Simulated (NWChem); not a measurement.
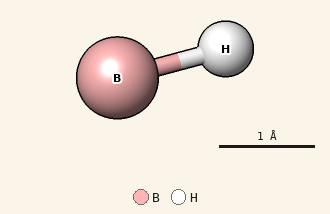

*The structure as given in the input (ball-and-stick view, seen at an oblique angle).*

# Energy and gradient calculation of BH

System: BH (borane(1)).
Method: MP2/6-31G*, RHF (NWChem 7.3.0).

**Input**
```
start input
title "BH gradient"
memory total 2200 mb
charge 0

geometry units atomic noautosym nocenter noautoz
  B    0.00000000   0.00000000   0.00000000
  H    0.00000000   0.00000000   2.32889848
end

basis spherical
  B library 6-31G*
  H library 6-31G*
end

scf
  thresh 1e-07
  maxiter 50
  direct
end

mp2
  freeze core 1
end

task mp2 gradient
```

Run as:
```bash
nwchem input.nw > input.out
```

**Output**
```
Northwest Computational Chemistry Package (NWChem) 7.3.0
             --------------------------------------------------------

           Job information
           ---------------

    nwchem branch   = 7.3.0
    use scalapack   = T
    input           = input.nw
    prefix          = input.
    data base       = ./input.db
    status          = startup
    nproc           =        1

           Memory information
           ------------------

    heap     =     72089594 doubles =      550.0 Mbytes
    stack    =     72089599 doubles =      550.0 Mbytes
    global   =    144179200 doubles =     1100.0 Mbytes (distinct from heap & stack)
    total    =    288358393 doubles =     2200.0 Mbytes
    verify   = yes
    hardfail = no

           Directory information
           ---------------------

  0 permanent = .
  0 scratch   = .

                                NWChem Input Module
                                -------------------

                                    BH gradient
                                    -----------

                             Geometry "geometry" -> ""
                             -------------------------

 Output coordinates in a.u. (scale by  1.000000000 to convert to a.u.)

  No.       Tag          Charge          X              Y              Z
 ---- ---------------- ---------- -------------- -------------- --------------
    1 B                    5.0000     0.00000000     0.00000000     0.00000000
    2 H                    1.0000     0.00000000     0.00000000     2.32889848

      Atomic Mass
      -----------

      B                 11.009310
      H                  1.007825

 Effective nuclear repulsion energy (a.u.)       2.1469377231

            Nuclear Dipole moment (a.u.)
            ----------------------------
        X                 Y               Z
 ---------------- ---------------- ----------------
     0.0000000000     0.0000000000     2.3288984800

            XYZ format geometry
            -------------------
     2
 geometry
 B                     0.00000000     0.00000000     0.00000000
 H                     0.00000000     0.00000000     1.23240009

 ==============================================================================
                                internuclear distances
 ------------------------------------------------------------------------------
       center one      |      center two      | atomic units |       a.u.
 ------------------------------------------------------------------------------
    2 H                |   1 B                |     2.32890  |     2.32890
 ------------------------------------------------------------------------------
                         number of included internuclear distances:          1
 ==============================================================================

                      Basis "ao basis" -> "" (spherical)
                      -----
  [basis functions not shown]

 Summary of "ao basis" -> "" (spherical)
 ------------------------------------------------------------------------------
       Tag                 Description            Shells   Functions and Types
 ---------------- ------------------------------  ------  ---------------------
 B                           6-31G*                  6       14   3s2p1d
 H                           6-31G*                  2        2   2s

                                 NWChem SCF Module
                                 -----------------

                                    BH gradient

  ao basis        = "ao basis"
  functions       =    16
  atoms           =     2
  closed shells   =     3
  open shells     =     0
  charge          =   0.00
  wavefunction    = RHF
  input vectors   = atomic
  output vectors  = ./input.movecs
  use symmetry    = F
  symmetry adapt  = F

 Summary of "ao basis" -> "ao basis" (spherical)
 ------------------------------------------------------------------------------
       Tag                 Description            Shells   Functions and Types
 ---------------- ------------------------------  ------  ---------------------
 B                           6-31G*                  6       14   3s2p1d
 H                           6-31G*                  2        2   2s

 Forming initial guess at       0.0s

      Superposition of Atomic Density Guess
      -------------------------------------

 Sum of atomic energies:         -25.02432103

      Non-variational initial energy
      ------------------------------

 Total energy =     -24.950627
 1-e energy   =     -37.088071
 2-e energy   =       9.990507
 HOMO         =      -0.177533
 LUMO         =       0.015421

 Starting SCF solution at       0.0s

 ----------------------------------------------
         Quadratically convergent ROHF

 Convergence threshold     :          1.000E-07
 Maximum no. of iterations :           50
 Final Fock-matrix accuracy:          1.000E-09
 ----------------------------------------------

              iter       energy          gnorm     gmax       time
             ----- ------------------- --------- --------- --------
                 1      -25.1059292178  2.94D-01  1.42D-01      0.0
                 2      -25.1171509068  6.72D-02  3.31D-02      0.0
                 3      -25.1179772631  7.39D-04  3.47D-04      0.1
                 4      -25.1179773295  2.09D-07  1.66D-07      0.1
                 5      -25.1179773295  4.93D-09  3.00D-09      0.1

       Final RHF  results
       ------------------

         Total SCF energy =    -25.117977329496
      One-electron energy =    -37.246918611979
      Two-electron energy =      9.982003559376
 Nuclear repulsion energy =      2.146937723108

        Time for solution =      0.1s

             Final eigenvalues
             -----------------

              1
    1   -7.6638
    2   -0.6405
    3   -0.3372
    4    0.0823
    5    0.0823
    6    0.3114
    7    0.5632
    8    0.6452
    9    0.6452
   10    0.6521
   11    1.1282
   12    1.5097
   13    1.5097

                       ROHF Final Molecular Orbital Analysis
                       -------------------------------------

 Vector    2  Occ=2.000000D+00  E=-6.405087D-01
              MO Center= -8.4D-17,  3.8D-17,  7.3D-01, r^2= 9.4D-01
   Bfn.  Coefficient  Atom+Function         Bfn.  Coefficient  Atom+Function
  ----- ------------  ---------------      ----- ------------  ---------------
     2      0.320198  1 B  s                  6      0.293204  1 B  s
    15      0.274107  2 H  s                 16      0.259098  2 H  s
     5      0.208042  1 B  pz                 1     -0.173417  1 B  s

 Vector    3  Occ=2.000000D+00  E=-3.371507D-01
              MO Center= -1.9D-17, -3.2D-17, -2.7D-01, r^2= 1.5D+00
   Bfn.  Coefficient  Atom+Function         Bfn.  Coefficient  Atom+Function
  ----- ------------  ---------------      ----- ------------  ---------------
     6      0.633047  1 B  s                  5     -0.384450  1 B  pz
    16     -0.305651  2 H  s                  9     -0.225985  1 B  pz
     2      0.210838  1 B  s                 15     -0.169862  2 H  s

 Vector    4  Occ=0.000000D+00  E= 8.229687D-02
              MO Center= -3.1D-17,  2.9D-17,  1.3D-02, r^2= 2.0D+00
   Bfn.  Coefficient  Atom+Function         Bfn.  Coefficient  Atom+Function
  ----- ------------  ---------------      ----- ------------  ---------------
     8      0.716672  1 B  py                 4      0.369970  1 B  py

 Vector    5  Occ=0.000000D+00  E= 8.229687D-02
              MO Center=  4.7D-17, -1.6D-18,  1.3D-02, r^2= 2.0D+00
   Bfn.  Coefficient  Atom+Function         Bfn.  Coefficient  Atom+Function
  ----- ------------  ---------------      ----- ------------  ---------------
     7      0.716672  1 B  px                 3      0.369970  1 B  px

 Vector    6  Occ=0.000000D+00  E= 3.113967D-01
              MO Center=  4.2D-17,  1.5D-16,  6.6D-01, r^2= 3.0D+00
   Bfn.  Coefficient  Atom+Function         Bfn.  Coefficient  Atom+Function
  ----- ------------  ---------------      ----- ------------  ---------------
    16      2.243334  2 H  s                  6     -1.485235  1 B  s
     9     -1.441061  1 B  pz                 5     -0.303644  1 B  pz

 Vector    7  Occ=0.000000D+00  E= 5.632221D-01
              MO Center=  2.7D-16, -1.9D-16,  5.3D-01, r^2= 2.5D+00
   Bfn.  Coefficient  Atom+Function         Bfn.  Coefficient  Atom+Function
  ----- ------------  ---------------      ----- ------------  ---------------
     9      1.298401  1 B  pz                 6      1.257816  1 B  s
     2     -0.922757  1 B  s                  5     -0.821139  1 B  pz
    15     -0.336748  2 H  s                 16     -0.334126  2 H  s

 Vector    8  Occ=0.000000D+00  E= 6.451723D-01
              MO Center= -3.3D-16, -1.7D-15,  5.9D-03, r^2= 2.0D+00
   Bfn.  Coefficient  Atom+Function         Bfn.  Coefficient  Atom+Function
  ----- ------------  ---------------      ----- ------------  ---------------
     4      1.197957  1 B  py                 8     -1.033407  1 B  py
     3      0.246495  1 B  px                 7     -0.212637  1 B  px

 Vector    9  Occ=0.000000D+00  E= 6.451723D-01
              MO Center=  1.3D-15, -2.6D-16,  5.9D-03, r^2= 2.0D+00
   Bfn.  Coefficient  Atom+Function         Bfn.  Coefficient  Atom+Function
  ----- ------------  ---------------      ----- ------------  ---------------
     3      1.197957  1 B  px                 7     -1.033407  1 B  px
     4     -0.246495  1 B  py                 8      0.212637  1 B  py

 Vector   10  Occ=0.000000D+00  E= 6.520698D-01
              MO Center= -1.2D-15,  1.7D-15, -5.5D-01, r^2= 2.0D+00
   Bfn.  Coefficient  Atom+Function         Bfn.  Coefficient  Atom+Function
  ----- ------------  ---------------      ----- ------------  ---------------
     6      1.780873  1 B  s                  2     -1.602715  1 B  s
     5      0.641617  1 B  pz                16     -0.362874  2 H  s
     9     -0.359677  1 B  pz

 Vector   11  Occ=0.000000D+00  E= 1.128243D+00
              MO Center= -2.0D-17,  4.8D-17,  9.0D-01, r^2= 1.7D+00
   Bfn.  Coefficient  Atom+Function         Bfn.  Coefficient  Atom+Function
  ----- ------------  ---------------      ----- ------------  ---------------
    16      2.074213  2 H  s                  6     -1.564431  1 B  s
     9     -1.090754  1 B  pz                15     -1.085454  2 H  s
     2      0.685067  1 B  s                  5      0.588862  1 B  pz
    12     -0.342728  1 B  d  0

 Vector   12  Occ=0.000000D+00  E= 1.509715D+00
              MO Center=  1.9D-17,  2.0D-17, -1.9D-02, r^2= 8.2D-01
   Bfn.  Coefficient  Atom+Function         Bfn.  Coefficient  Atom+Function
  ----- ------------  ---------------      ----- ------------  ---------------
    13      0.999557  1 B  d  1

 Vector   13  Occ=0.000000D+00  E= 1.509715D+00
              MO Center=  1.3D-16,  2.3D-16, -1.9D-02, r^2= 8.2D-01
   Bfn.  Coefficient  Atom+Function         Bfn.  Coefficient  Atom+Function
  ----- ------------  ---------------      ----- ------------  ---------------
    11      0.999557  1 B  d -1

 center of mass
 --------------
 x =   0.00000000 y =   0.00000000 z =   0.19531462

 moments of inertia (a.u.)
 ------------------
           5.007781861507           0.000000000000           0.000000000000
           0.000000000000           5.007781861507           0.000000000000
           0.000000000000           0.000000000000           0.000000000000

  Mulliken analysis of the total density
  --------------------------------------

    Atom       Charge   Shell Charges
 -----------   ------   -------------------------------------------------------
    1 B    5     4.91   2.00  0.70  0.71  1.12  0.35  0.02
    2 H    1     1.09   0.52  0.57

       Multipole analysis of the density wrt the origin
       ------------------------------------------------

     L   x y z        total         open         nuclear
     -   - - -        -----         ----         -------
     0   0 0 0     -0.000000      0.000000      6.000000

     1   1 0 0      0.000000      0.000000      0.000000
     1   0 1 0     -0.000000      0.000000      0.000000
     1   0 0 1      0.578111      0.000000      2.328898

     2   2 0 0     -4.607931      0.000000      0.000000
     2   1 1 0     -0.000000      0.000000      0.000000
     2   1 0 1      0.000000      0.000000      0.000000
     2   0 2 0     -4.607931      0.000000      0.000000
     2   0 1 1     -0.000000      0.000000      0.000000
     2   0 0 2     -7.188165      0.000000      5.423768

                   NWChem MP2 Semi-direct Energy/Gradient Module
                   ---------------------------------------------

                                    BH gradient

  Basis functions       =     16
  Molecular orbitals    =     16
  Frozen core           =      1
  Frozen virtuals       =      0
  Active alpha occupied =      2
  Active beta occupied  =      2
  Active alpha virtual  =     13
  Active beta virtual   =     13
  Use MO symmetry       = F
  Use skeleton AO sym   = F

  AO/Fock/Back tols     =   1.0D-09  1.0D-09  1.0D-09

 GA uses MA = F    GA memory limited = T

 Available:
  local mem=  1.26D+08
 global mem=  1.44D+08
 local disk=  0.00D+00
   1 passes of   2:        3145728                       3582                     17219.
   1 passes of   2: M    126155333           G      144177816           F     123009605.

 Semi-direct pass number   1 of   1  for RHF alpha+beta  at        0.1s
 Done moints_semi at        0.1s
 Done maket at        0.1s
 Done pijab at        0.1s
 Done wijab at        0.1s
 Done lai at        0.1s
 Done nonsep at        0.2s
 Done multipass loop at        0.2s

          -------------------------------------------
          SCF energy                 -25.117977329496
          Correlation energy          -0.053111133224
          Singlet pairs               -0.048236999192
          Triplet pairs               -0.004874134032
          Total MP2 energy           -25.171088462719
          -------------------------------------------

          ---------------------------------------------------
                    Spin Component Scaled (SCS) MP2
          Same spin pairs                     -0.003249422688
          Same spin scaling factor             0.333333333333
          Opposite spin pairs                 -0.049861710536
          Opposite spin scaling fact.          1.200000000000
          SCS-MP2 correlation energy          -0.060917193539
          Total SCS-MP2 energy               -25.178894523035
          ---------------------------------------------------

 Start laifock at        0.2s
 Done laifock at        0.2s
                                NWChem CPHF Module
                                ------------------

    scftype = RHF
    nclosed =    3
      nopen =    0
  variables =       39
  tolerance =   1.0D-04
  max. iter =  100

 SCF residual:    4.9336687346455269E-009

            ----- linear solve (tol: 1.0E-04 prod-acc: 4.2E-12) -----

               iter nbas    rnorm     rnorm-scal   ratio     time
               ---- ---- ----------- ----------- --------- -------
                  1    1  3.5922E-03  1.3607E-01    0.0000     0.2
                  2    2  4.9344E-04  1.8690E-02    0.1374     0.2
                  3    3  6.2221E-05  2.3568E-03    0.1261     0.2
                  4    4  8.0154E-06  3.0361E-04    0.1288     0.2
                  5    5  4.6778E-07  1.7719E-05    0.0584     0.2

 CPHF converged to   1.8D-05 in    5 iters

 Start make_tot_dens at        0.2s
 Done make_tot_dens at        0.2s
                Dipole Moments (a.u.)
                --------------
         Nuclear       SCF       SCF+MP2
       ----------- ----------- -----------
 X       0.000000    0.000000    0.000000
 Y       0.000000   -0.000000   -0.000000
 Z       2.328898    0.578111    0.539926

 MP2 RHF      natural orbital occupation numbers

              1
    1    2.0000
    2    1.9823
    3    1.9620
    4    0.0149
    5    0.0149
    6    0.0107
    7    0.0050
    8    0.0037
    9    0.0020
   10    0.0020
   11    0.0011
   12    0.0004
   13    0.0003
   14    0.0003
   15    0.0002
   16    0.0002

  MP2 natural orbitals output to ./input.mp2nos

                         mp2 ENERGY GRADIENTS

    atom               coordinates                        gradient
                 x          y          z           x          y          z
   1 B       0.000000   0.000000   0.000000    0.000000  -0.000000   0.000398
   2 H       0.000000   0.000000   2.328898   -0.000000   0.000000  -0.000398

                 ----------------------------------------
                 |  Time  |  1-e(secs)   |  2-e(secs)   |
                 ----------------------------------------
                 |  CPU   |       0.00   |       0.01   |
                 ----------------------------------------
                 |  WALL  |       0.00   |       0.01   |
                 ----------------------------------------
 -----------------------
 Task  times  cpu:        0.2s     wall:        0.2s
 Total times  cpu:        0.2s     wall:        0.2s
```

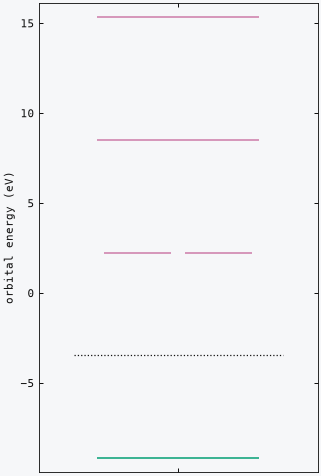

*Orbital energies near the frontier (SCF reference); the dotted line parts filled from empty levels, and levels within 0.02 eV of each other stand side by side.*

Highest filled −9.17 eV, lowest empty 2.24 eV, 11.41 eV apart.

**Key numbers**

```csv
quantity,value
outcome,converged
total energy,−25.171088 hartree
SCF energy,−25.117977 hartree
correlation energy,−0.053111 hartree
basis functions,16
largest force,0.020 eV/Å
HOMO of the SCF reference,−9.17 eV
LUMO of the SCF reference,2.24 eV
hardware,"1 thread of AMD EPYC (Zen 5), 16 GiB of memory available, shared host"
wall time,0.72 s
peak memory,0.1 GiB
```

Settings chosen away from the usual ones: max_iter set to 50 (from 60).
